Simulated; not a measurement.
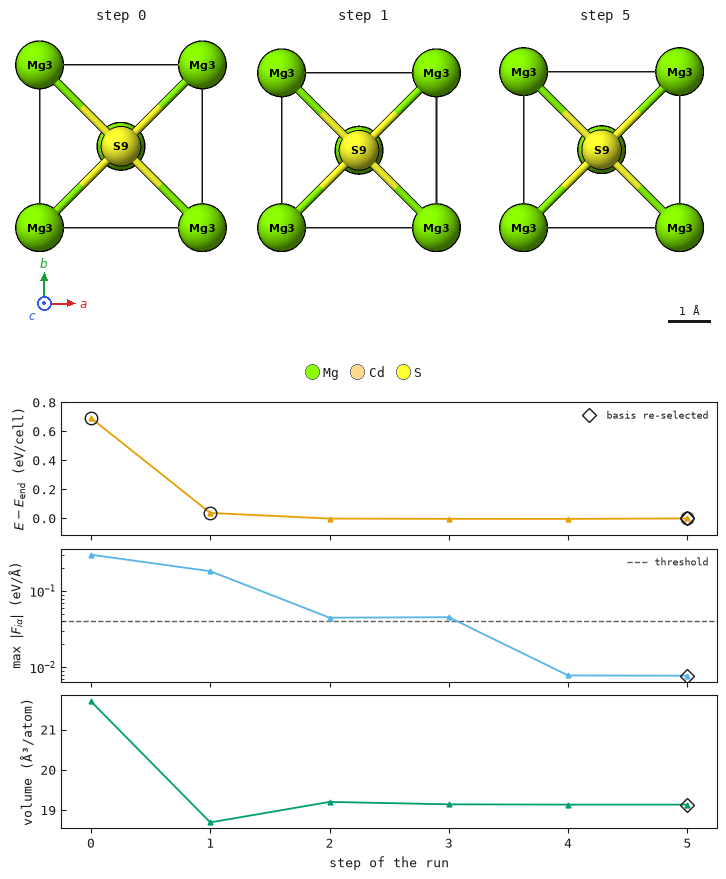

Frames of a relaxation of solid Mg3Cd2S5 (a generated structure, set up in I4/mmm) (coarse preliminary run), marked on the history of the run. Style: ball-and-stick. Shown: the conventional cell (2 times the calculation's cell), along the c axis. Lengths and directions refer to the drawn axes.

Method: DFT PBE, scalar-relativistic, plane waves, PAW. Set-up: plane-wave cutoff 420 eV; k-point mesh 6 × 6 × 6; occupations gaussian; smearing width 0.1 eV; no spin polarisation; cell and atoms relaxed; force threshold 0.04 eV/Å; at most 70 steps.

**What happens along the run?**

The largest moves relative to the cell, 0.099 Å, are those of S atoms. Largest moves by element: S 0.099 Å, Mg 0.087 Å, Cd 0.041 Å. The drawn cell changes as follows: a = b 3.945 → 3.781 Å (−4.1 %), c 27.894 → 26.774 Å (−4.0 %); the volume changes by −11.8 %. Some distances before and after: Mg–S 2.789 → 2.578 Å, Mg–S 2.789 → 2.674 Å, Cd–S 2.789 → 2.674 Å, Cd–S 2.789 → 2.736 Å. Bond angles that change, for instance: S–Cd–S 180.0° → 177.9°, Cd–S–Cd 180.0° → 177.9°. The space group stays I4/mmm (No. 139). After 4 accepted moves (5 points after the start) the energy has fallen by 0.693 eV per cell of the calculation. Largest force component: 0.3 eV/Å at the start, 0.0078 eV/Å at the end. The pressure goes from −6.92 to 0.02 GPa. At 1 point the geometry stayed and the basis and grid were re-selected for the new cell (energy shift of 3.3 meV per cell of the calculation at most each time). Cost: 71 s on 4 threads of Intel(R) Xeon(R) Processor @ 2.50GHz (Skylake/Cascade Lake), on a shared host, peak memory 0.81 GiB. From step 0 to 1: S atoms move most (0.07 Å), volume −13.8 %, energy −0.655 eV per cell of the calculation. From step 1 to 5: Mg atoms move most (0.06 Å), volume +2.4 %, energy −37.9 meV per cell of the calculation.

```csv
step,"E − E(0), meV/atom","largest force component, eV/Å","pressure, GPa","volume, Å³/atom",note
0,0.00,0.3003,-6.92,21.703,
1,-65.46,0.1824,1.83,18.698,
2,-69.37,0.0449,-0.25,19.207,
3,-69.55,0.0455,-0.01,19.147,
4,-69.59,0.0079,0.02,19.140,
5,-69.25,0.0078,0.02,19.140,"same geometry, new basis"
```
